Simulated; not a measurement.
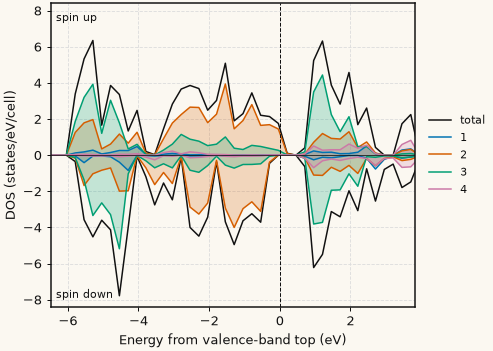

Density of states. Energies are counted from the top of the valence band. The partial curves are projected on Löwdin-orthogonalised atomic shells. Spin-down states are drawn negative.

The material is FeHO2 (slab), 8 atoms in the cell.

Computed with an electronic-structure code: DFT with r2SCAN, PAW plane waves, spin-polarised, 3×4×1 k mesh, 500 eV cutoff, Fermi-Dirac smearing of 0.1 eV.

The numbered curves are projections. Which is which? The candidates: Fe 3d, Fe 4s, H 1s, O 2p.

Answer. 1 is H 1s; 2 is O 2p; 3 is Fe 3d; 4 is Fe 4s.

Is there a gap at the Fermi level, and how wide?

Answer. There is a gap; over the k points computed it is 0.82 eV.

Gaps of Fe, Co and Ni magnets come out somewhat low on these PAW datasets.

The run behind this (8 atoms in its input) needed 3.9 min (wall time) on one thread (processor not recorded). The program was a development build.
